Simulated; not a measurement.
**CuPd2F: one candidate of a structure search**

The task: take a trial cell of CuPd2F to zero force and stress.

Program: an electronic-structure code. Level of theory: DFT PBE, scalar-relativistic, plane waves, PAW. These are calculated values, not measurements.

## (1) The starting structure

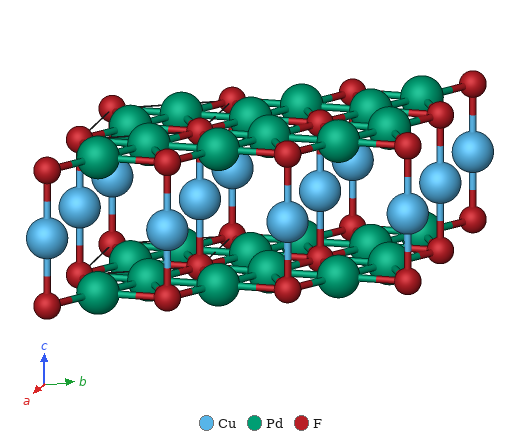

Start, viewed slightly off an axis; copper blue, palladium teal, fluorine red. 2×3×1 cells are drawn. Atoms on the faces are drawn again on the opposite ones.

Coordinates:

```
CELL_PARAMETERS angstrom
3.31311 0.00000 0.00000
-1.65655 2.86924 0.00000
0.00000 0.00000 3.73387
ATOMIC_POSITIONS crystal
Cu 0.00000 0.00000 0.50000
Pd 0.33333 0.66667 0.00000
Pd 0.66667 0.33333 0.00000
F 0.00000 0.00000 0.00000
```

Recipe of the guess: random cell by space group and Wyckoff sites (P6/mmm, No. 191). Its size is a rough estimate.

## (2) Probe: one point on a coarse mesh

Input file input.yaml:

```yaml
crystal:
  lattice:
    - [3.31310878, 0.0, 0.0]
    - [-1.65655439, 2.86923637, 0.0]
    - [0.0, 0.0, 3.73387284]
  atoms:
    - { symbol: Cu, position: [0.0, 0.0, 0.5], spin: 1.0 }
    - { symbol: Pd, position: [0.33333333, 0.66666667, 0.0] }
    - { symbol: Pd, position: [0.66666667, 0.33333333, 0.0] }
    - { symbol: F, position: [0.0, 0.0, 0.0] }
basis:
  ecutwfc: 420
kpoints:
  mp_grid: { grid: [6, 6, 6] }
hamiltonian:
  xc: pbe
scf:
  occupations: { method: gaussian, width: 0.1 }
  lower_state_search: "off"
output:
  forces: true
  stress: true
  eigenvalues: true
  populations: true
magnetization:
  spin_polarized: true
```

Run with:

```console
> dft run input.yaml --threads 1 --pin off --max-ram 2560MiB --backend cpu --events-out ev --progress --plain --runs-dir out
```

Output, shortened:

```text
Warning: RAYON_NUM_THREADS=1 ignored (pool sized by the plan → 1); use --threads N
[...]
Pseudopotentials: kind: paw
Pseudopotential: Cu, paw, valence charge 19, recommended cutoff 420 eV (normal), Cu.paw
Pseudopotential: Pd, paw, valence charge 18, recommended cutoff 420 eV (normal), Pd.paw
Pseudopotential: F, paw, valence charge 7, recommended cutoff 420 eV (normal), F.paw
Functional definition: PBE
[...]
Crystal: 4 atoms, lattice volume = 35.495 Å³
Basis set: ecut = 420 eV, 709 PW (Γ), exchange–correlation on 48×48×50 points (8 copies of the dense FFT grid, shifted against one another)
Bands: 38, of which v1, the nominal top of the filled ones, is band 31 counted from 1 (30 counted from 0)
Symmetry: 24 space group operations
Space group: P6/mmm (ITA 191), of the structure as read, at distance tolerance 3.3e-5 Å
[...]
WARN: the starting moments were not kept: the SCF closed with an absolute magnetisation of 1.7e-6 μB, where they sum to 1 μB in size (1 site). That is at most 0.1 of that sum. Measured as dr2_m measures the in/out step, that magnetisation stands 8.7e-13 eV from none, at or under the [...]
Free energy (F): -21352.140892 eV
[...]
E sigma→0 (E₀):  -21352.138056 eV
Entropy (-TS):   -0.005673 eV (-1.418 meV/atom)
Fermi energy:    27.448636 eV
[...]
--- Forces (eV/Å), atoms counted from 1 ---
  atom   1  Cu     0.00000000    -0.00000000     0.00000000
  atom   2  Pd     0.00000000     0.00000000     0.00000000
  atom   3  Pd     0.00000000    -0.00000000     0.00000000
  atom   4  F     -0.00000000     0.00000000     0.00000000
[...]
--- Stress (GPa, compression-positive) ---
      484.217691       0.000000       0.000000
       -0.000000     484.217691       0.000000
        0.000000       0.000000     106.640723
  P = ⅓ Tr σ = 358.3587 GPa (3583.587 kbar)
--- Band table (eV; the first three rows and the last of 56) ---
[...]
--- Löwdin populations: 4 sites ---
  site symbol       q [e]    m [muB]
     0     Cu     19.0804     0.0000
     1     Pd     17.2496     0.0000
     2     Pd     17.2496     0.0000
     3      F      7.7287     0.0000
  spilling = 0.011155 (of n_electrons = 62.000000)
```

It took 6.2 s on 1 thread of Intel Xeon Platinum 8375C at 2.90GHz (Ice Lake), shared host; peak memory 0.41 GiB.

By site:

| atom | Löwdin electrons |
| --- | --- |
| Cu1 | 19.08 |
| Pd2 | 17.25 |
| Pd3 | 17.25 |
| F4 | 7.73 |

The Löwdin counts miss 0.69 of the 62 electrons, which the atomic orbitals do not span, so they are no charges.

From the probe: pressure 358.4 GPa, largest force 0.00 eV/Å, gap on this mesh none (metal). A guess like this is first relaxed loosely on the coarse mesh.

(Continued in part 2 of 3.)
